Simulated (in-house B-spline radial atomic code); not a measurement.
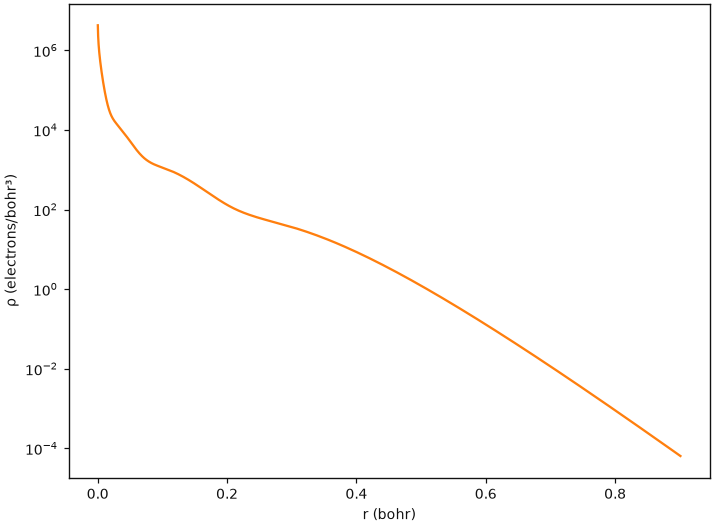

The U⁵⁷⁺ ion in the configuration [Ar] 3d9 4s2 4p5 4f1 (open shells shared over both j by 2j + 1). The calculation used an in-house B-spline radial code at this level: Dirac-Hartree-Fock, average of configuration, Fermi nucleus, basis-set limit.

The plot shows the electron density ρ(r) on a logarithmic scale.

Q: What does the plot show?

Answer: The density falls from 4.3×10⁶ electrons/bohr³ at the inner end (r = 0.00022 bohr) to 0.001 at r = 0.796 bohr, a common measure of the size of an atom or ion. The steps in the slope mark the shells; the radial density has its minima at 0.018 and 0.077 bohr.

Time and hardware: the calculation behind this took 1.5 s on one thread (processor not recorded).
